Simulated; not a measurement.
CuSe: single-point calculation (part 1 of 2)

The run: single-point calculation of CuSe (8 atoms in the cell). Method and program: DFT PBEsol+U, non-collinear, scalar-relativistic, plane waves, PAW, Ueff = 2 eV on Cu atom 1 d; Ueff = 2 eV on Cu atom 2 d; Ueff = 2 eV on Cu atom 5 d; Ueff = 2 eV on Cu atom 6 d.

The structure was built on a prototype by a generator; it need not be a known phase. The run did not end well. It belongs to a series of runs on one base structure; here: canted directions free. Figures and captions count atoms from 1; the log counts them from 0 in places.

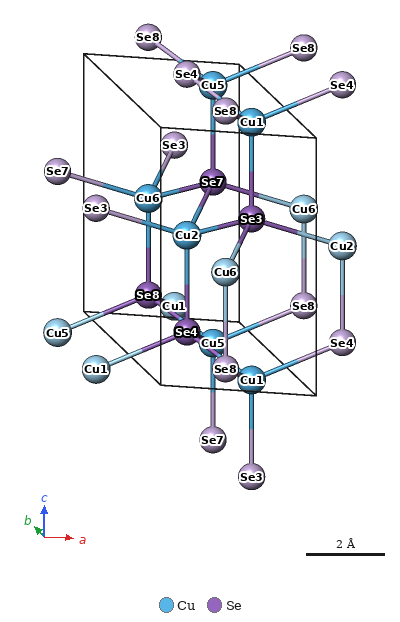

Figure 1. The structure as given in the input (ball-and-stick view of the cell of the calculation, seen slightly off an axis; neighbours outside the cell are drawn fainter; atoms are numbered from 1 in the order of the input). An atom can appear more than once, as a periodic image. Near neighbours in the periodic cell (some may lie outside the picture): Cu has 4 Se at 2.56 to 2.57 Å; Se has 4 Cu at 2.56 to 2.57 Å.

Input file
```yaml
crystal:
  lattice:
    - [4.18335502, 0.0, 0.0]
    - [-4.18335502, 7.24578344, 0.0]
    - [0.0, 0.0, 6.85136966]
  atoms:
    - { symbol: Cu, position: [0.6666666667, 0.1666666667, 0.0], spin: 1.0, spin_axis: [0.0, 0.0, 1.0] }
    - { symbol: Cu, position: [0.3333333333, 0.3333333333, 0.5], spin: 1.0, spin_axis: [0.866025, 0.0, 0.5] }
    - { symbol: Se, position: [0.6666666667, 0.1666666667, 0.6252] }
    - { symbol: Se, position: [0.3333333333, 0.3333333333, 0.1252] }
    - { symbol: Cu, position: [0.6666666667, 0.6666666667, 0.0], spin: 1.0, spin_axis: [0.0, 0.0, 1.0] }
    - { symbol: Cu, position: [0.3333333333, 0.8333333333, 0.5], spin: 1.0, spin_axis: [0.866025, 0.0, 0.5] }
    - { symbol: Se, position: [0.6666666667, 0.6666666667, 0.6252] }
    - { symbol: Se, position: [0.3333333333, 0.8333333333, 0.1252] }
basis:
  ecutwfc: 420
  ecutrho_ratio: 4
kpoints:
  mp_grid: { grid: [5, 5, 3] }
hamiltonian:
  xc: pbesol
  hubbard:
    sites:
      - { site: 0, l: d, u_eff: 2.0, starting_ns: [{ occupation_matrix: s0 }] }
      - { site: 1, l: d, u_eff: 2.0, starting_ns: [{ occupation_matrix: s1 }] }
      - { site: 4, l: d, u_eff: 2.0, starting_ns: [{ occupation_matrix: s4 }] }
      - { site: 5, l: d, u_eff: 2.0, starting_ns: [{ occupation_matrix: s5 }] }
    double_counting: amf
    occupation_matrices:
      s0:
        spinor_matrix:
          - [[0.97, 0.0], [0.0, 0.0], [0.0, 0.0], [0.0, 0.0], [0.0, 0.0], [0.0, 0.0], [0.0, 0.0], [0.0, 0.0], [0.0, 0.0], [0.0, 0.0]]
          - [[0.0, 0.0], [0.97, 0.0], [0.0, 0.0], [0.0, 0.0], [0.0, 0.0], [0.0, 0.0], [0.0, 0.0], [0.0, 0.0], [0.0, 0.0], [0.0, 0.0]]
          - [[0.0, 0.0], [0.0, 0.0], [0.97, 0.0], [0.0, 0.0], [0.0, 0.0], [0.0, 0.0], [0.0, 0.0], [0.0, 0.0], [0.0, 0.0], [0.0, 0.0]]
          - [[0.0, 0.0], [0.0, 0.0], [0.0, 0.0], [0.97, 0.0], [0.0, 0.0], [0.0, 0.0], [0.0, 0.0], [0.0, 0.0], [0.0, 0.0], [0.0, 0.0]]
          - [[0.0, 0.0], [0.0, 0.0], [0.0, 0.0], [0.0, 0.0], [0.97, 0.0], [0.0, 0.0], [0.0, 0.0], [0.0, 0.0], [0.0, 0.0], [0.0, 0.0]]
          - [[0.0, 0.0], [0.0, 0.0], [0.0, 0.0], [0.0, 0.0], [0.0, 0.0], [0.97, 0.0], [0.0, 0.0], [0.0, 0.0], [0.0, 0.0], [0.0, 0.0]]
          - [[0.0, 0.0], [0.0, 0.0], [0.0, 0.0], [0.0, 0.0], [0.0, 0.0], [0.0, 0.0], [0.64487, 0.0], [0.0, 0.0], [0.0, 0.0], [0.45074, 0.0]]
          - [[0.0, 0.0], [0.0, 0.0], [0.0, 0.0], [0.0, 0.0], [0.0, 0.0], [0.0, 0.0], [0.0, 0.0], [0.97, 0.0], [0.0, 0.0], [0.0, 0.0]]
          - [[0.0, 0.0], [0.0, 0.0], [0.0, 0.0], [0.0, 0.0], [0.0, 0.0], [0.0, 0.0], [0.0, 0.0], [0.0, 0.0], [0.97, 0.0], [0.0, 0.0]]
          - [[0.0, 0.0], [0.0, 0.0], [0.0, 0.0], [0.0, 0.0], [0.0, 0.0], [0.0, 0.0], [0.45074, 0.0], [0.0, 0.0], [0.0, 0.0], [0.34513, 0.0]]
      s1:
        spinor_matrix:
          - [[0.97, 0.0], [0.0, 0.0], [0.0, 0.0], [0.0, 0.0], [0.0, 0.0], [0.0, 0.0], [0.0, 0.0], [0.0, 0.0], [0.0, 0.0], [0.0, 0.0]]
          - [[0.0, 0.0], [0.88872, 0.0], [0.0, 0.0], [0.0, 0.0], [-0.11268, 0.0], [0.0, 0.0], [0.14079, 0.0], [0.0, 0.0], [0.0, 0.0], [0.19518, 0.0]]
          - [[0.0, 0.0], [0.0, 0.0], [0.97, 0.0], [0.0, 0.0], [0.0, 0.0], [0.0, 0.0], [0.0, 0.0], [0.0, 0.0], [0.0, 0.0], [0.0, 0.0]]
          - [[0.0, 0.0], [0.0, 0.0], [0.0, 0.0], [0.97, 0.0], [0.0, 0.0], [0.0, 0.0], [0.0, 0.0], [0.0, 0.0], [0.0, 0.0], [0.0, 0.0]]
          - [[0.0, 0.0], [-0.11268, 0.0], [0.0, 0.0], [0.0, 0.0], [0.81378, 0.0], [0.0, 0.0], [0.19518, 0.0], [0.0, 0.0], [0.0, 0.0], [0.27058, 0.0]]
          - [[0.0, 0.0], [0.0, 0.0], [0.0, 0.0], [0.0, 0.0], [0.0, 0.0], [0.97, 0.0], [0.0, 0.0], [0.0, 0.0], [0.0, 0.0], [0.0, 0.0]]
          - [[0.0, 0.0], [0.14079, 0.0], [0.0, 0.0], [0.0, 0.0], [0.19518, 0.0], [0.0, 0.0], [0.72615, 0.0], [0.0, 0.0], [0.0, 0.0], [-0.33805, 0.0]]
          - [[0.0, 0.0], [0.0, 0.0], [0.0, 0.0], [0.0, 0.0], [0.0, 0.0], [0.0, 0.0], [0.0, 0.0], [0.97, 0.0], [0.0, 0.0], [0.0, 0.0]]
          - [[0.0, 0.0], [0.0, 0.0], [0.0, 0.0], [0.0, 0.0], [0.0, 0.0], [0.0, 0.0], [0.0, 0.0], [0.0, 0.0], [0.97, 0.0], [0.0, 0.0]]
          - [[0.0, 0.0], [0.19518, 0.0], [0.0, 0.0], [0.0, 0.0], [0.27058, 0.0], [0.0, 0.0], [-0.33805, 0.0], [0.0, 0.0], [0.0, 0.0], [0.50135, 0.0]]
      s4:
        spinor_matrix:
          - [[0.97, 0.0], [0.0, 0.0], [0.0, 0.0], [0.0, 0.0], [0.0, 0.0], [0.0, 0.0], [0.0, 0.0], [0.0, 0.0], [0.0, 0.0], [0.0, 0.0]]
          - [[0.0, 0.0], [0.97, 0.0], [0.0, 0.0], [0.0, 0.0], [0.0, 0.0], [0.0, 0.0], [0.0, 0.0], [0.0, 0.0], [0.0, 0.0], [0.0, 0.0]]
          - [[0.0, 0.0], [0.0, 0.0], [0.97, 0.0], [0.0, 0.0], [0.0, 0.0], [0.0, 0.0], [0.0, 0.0], [0.0, 0.0], [0.0, 0.0], [0.0, 0.0]]
          - [[0.0, 0.0], [0.0, 0.0], [0.0, 0.0], [0.97, 0.0], [0.0, 0.0], [0.0, 0.0], [0.0, 0.0], [0.0, 0.0], [0.0, 0.0], [0.0, 0.0]]
          - [[0.0, 0.0], [0.0, 0.0], [0.0, 0.0], [0.0, 0.0], [0.97, 0.0], [0.0, 0.0], [0.0, 0.0], [0.0, 0.0], [0.0, 0.0], [0.0, 0.0]]
          - [[0.0, 0.0], [0.0, 0.0], [0.0, 0.0], [0.0, 0.0], [0.0, 0.0], [0.97, 0.0], [0.0, 0.0], [0.0, 0.0], [0.0, 0.0], [0.0, 0.0]]
          - [[0.0, 0.0], [0.0, 0.0], [0.0, 0.0], [0.0, 0.0], [0.0, 0.0], [0.0, 0.0], [0.64487, 0.0], [0.0, 0.0], [0.0, 0.0], [0.45074, 0.0]]
          - [[0.0, 0.0], [0.0, 0.0], [0.0, 0.0], [0.0, 0.0], [0.0, 0.0], [0.0, 0.0], [0.0, 0.0], [0.97, 0.0], [0.0, 0.0], [0.0, 0.0]]
          - [[0.0, 0.0], [0.0, 0.0], [0.0, 0.0], [0.0, 0.0], [0.0, 0.0], [0.0, 0.0], [0.0, 0.0], [0.0, 0.0], [0.97, 0.0], [0.0, 0.0]]
          - [[0.0, 0.0], [0.0, 0.0], [0.0, 0.0], [0.0, 0.0], [0.0, 0.0], [0.0, 0.0], [0.45074, 0.0], [0.0, 0.0], [0.0, 0.0], [0.34513, 0.0]]
      s5:
        spinor_matrix:
          - [[0.97, 0.0], [0.0, 0.0], [0.0, 0.0], [0.0, 0.0], [0.0, 0.0], [0.0, 0.0], [0.0, 0.0], [0.0, 0.0], [0.0, 0.0], [0.0, 0.0]]
          - [[0.0, 0.0], [0.88872, 0.0], [0.0, 0.0], [0.0, 0.0], [-0.11268, 0.0], [0.0, 0.0], [0.14079, 0.0], [0.0, 0.0], [0.0, 0.0], [0.19518, 0.0]]
          - [[0.0, 0.0], [0.0, 0.0], [0.97, 0.0], [0.0, 0.0], [0.0, 0.0], [0.0, 0.0], [0.0, 0.0], [0.0, 0.0], [0.0, 0.0], [0.0, 0.0]]
          - [[0.0, 0.0], [0.0, 0.0], [0.0, 0.0], [0.97, 0.0], [0.0, 0.0], [0.0, 0.0], [0.0, 0.0], [0.0, 0.0], [0.0, 0.0], [0.0, 0.0]]
          - [[0.0, 0.0], [-0.11268, 0.0], [0.0, 0.0], [0.0, 0.0], [0.81378, 0.0], [0.0, 0.0], [0.19518, 0.0], [0.0, 0.0], [0.0, 0.0], [0.27058, 0.0]]
          - [[0.0, 0.0], [0.0, 0.0], [0.0, 0.0], [0.0, 0.0], [0.0, 0.0], [0.97, 0.0], [0.0, 0.0], [0.0, 0.0], [0.0, 0.0], [0.0, 0.0]]
          - [[0.0, 0.0], [0.14079, 0.0], [0.0, 0.0], [0.0, 0.0], [0.19518, 0.0], [0.0, 0.0], [0.72615, 0.0], [0.0, 0.0], [0.0, 0.0], [-0.33805, 0.0]]
          - [[0.0, 0.0], [0.0, 0.0], [0.0, 0.0], [0.0, 0.0], [0.0, 0.0], [0.0, 0.0], [0.0, 0.0], [0.97, 0.0], [0.0, 0.0], [0.0, 0.0]]
          - [[0.0, 0.0], [0.0, 0.0], [0.0, 0.0], [0.0, 0.0], [0.0, 0.0], [0.0, 0.0], [0.0, 0.0], [0.0, 0.0], [0.97, 0.0], [0.0, 0.0]]
          - [[0.0, 0.0], [0.19518, 0.0], [0.0, 0.0], [0.0, 0.0], [0.27058, 0.0], [0.0, 0.0], [-0.33805, 0.0], [0.0, 0.0], [0.0, 0.0], [0.50135, 0.0]]
    ns_hold: { iters: 8 }
scf:
  occupations: { method: gaussian, width: 0.05 }
  lower_state_search: "off"
  max_iter: 150
output:
  forces: true
  stress: true
  eigenvalues: true
  populations: true
  hubbard:
    sites:
      - { site: 0, l: d }
      - { site: 1, l: d }
      - { site: 4, l: d }
      - { site: 5, l: d }
  write_density: true
  write_potential: true
  elf: true
  volumetric_format: npy
magnetization:
  noncollinear: true
  spin_orbit: false
```

Hardware: 4 threads of Arm Neoverse V1, 24 GiB of memory available, shared host.

Launch command:
```bash
dft run input.yaml --threads 4 --pin off --max-ram 6144MiB --backend cpu --events-out ev --progress --plain --runs-dir out
```

Log
```
Cu: projections on atomic orbitals take those of the free atom [Ne] 3s2 3p6 3d10 4s1, of charge +0.00 (hamiltonian.pseudopotentials.projection_atoms); the dataset's partial waves leave at most 2.0e-6 of an orbital's norm unspanned inside its sphere
Se: projections on atomic orbitals take those of the free atom [Ar] 3d10 4s2 4p4, of charge +0.00 (hamiltonian.pseudopotentials.projection_atoms); the dataset's partial waves leave at most 2.3e-6 of an orbital's norm unspanned inside its sphere
Engine: dft, aarch64-unknown-linux-gnu
Pseudopotentials: kind: paw
Pseudopotential: Cu, paw, valence charge 19, recommended cutoff 420 eV (normal), Cu.paw
Pseudopotential: Se, paw, valence charge 16, recommended cutoff 420 eV (normal), Se.paw
Functional definition: PBEsol
  exchange = pbesol_x
  correlation = pbesol_c
Crystal: 8 atoms, lattice volume = 207.677 Å³
Basis set: ecut = 420 eV, 4007 PW (Γ), exchange–correlation on 60×120×96 points (8 copies of the dense FFT grid, shifted against one another)
Bands: 168, of which v1, the nominal top of the filled ones, is band 140 counted from 1 (139 counted from 0)
Symmetry: 2 space group operations
Magnetic group: BNS 1.1 (UNI 1), of the structure as read, at distance tolerance 5.9e-5 Å
```

Time and hardware: the run behind this (8 atoms in its input) was stopped at its time limit after 6 min of wall time on 4 threads of Arm Neoverse V1. The machine was shared, so the time is rough. The program was a development build.
